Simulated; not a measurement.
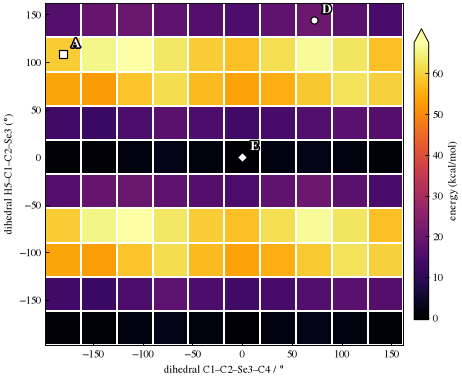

C3H6Se, SMILES C=C[Se]C. First axis: dihedral C1–C2–Se3–C4. Second axis: dihedral H5–C1–C2–Se3. Nothing is relaxed (all other coordinates rigid). The grid has 10 × 10 points. Energies: kcal/mol, counted from the relaxed molecule at the same level. The dihedral twists a double bond; near 90° a spin-restricted reference is unreliable. Level of theory: RKS CAM-B3LYP-D4/def2-SVP.

The picture shows one coloured cell a grid point, one colour for all values above the top of the scale, lettered points.

Q: Rank the lettered points by energy, lowest first.

A: E (−0.48 kcal/mol), D (20 kcal/mol), A (59 kcal/mol).

Time and hardware: the run behind this (10 atoms in its input) took 10 min of wall time on one thread of Arm Neoverse V2. The host was shared, so the time is rough. The program was a development build.
